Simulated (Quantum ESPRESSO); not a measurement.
# Band structure of PtSeS

A single layer of PtSeS with a hexagonal cell, 2.5 Å from its lowest to its highest nuclei, with a = 3.660 Å in the plane. The bands below were calculated in Quantum ESPRESSO with the PBE functional (a plane-wave cutoff of 1415 eV). Dots are the computed points. Zero is the top of the valence band.

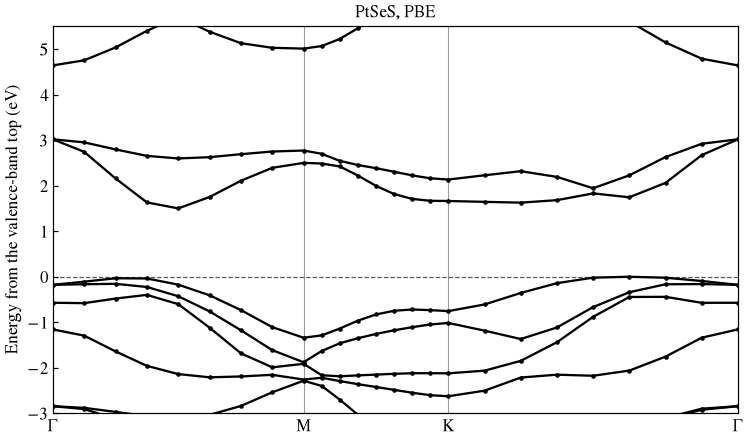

On the lines shown, the highest filled state is between Γ and K (about 38 % of the way from Γ), the lowest empty one between Γ and M (about 50 % of the way from Γ). The gap between them is 1.50 eV and indirect; the smallest vertical gap is 1.67 eV, between Γ and M (about 38 % of the way from Γ). PBE as a rule gives too small a gap, so the measured one is probably larger. Spin–orbit coupling is left out.

| point | highest filled (eV) | lowest empty (eV) | difference (eV) |
| --- | --- | --- | --- |
| Γ | −0.18 | 3.02 | 3.20 |
| M | −1.34 | 2.50 | 3.84 |
| K | −0.76 | 1.66 | 2.42 |

Wall times in the study that this comes from, which may hold more runs than are used here (Quantum ESPRESSO's pw.x, PBE, PtSeS, 3 atoms, cutoff 104 Ry), all on 4 MPI ranks of Arm Neoverse V1, shared host:

| run | k-mesh | wall time |
| --- | --- | --- |
| SCF | 9×9×1 | 43 s |
| bands at fixed density | – | 25 s |

Each time is that of one step. Some steps read the files of earlier runs, which need not all be listed here.

[This study's Quantum ESPRESSO runs used version 7.5.]
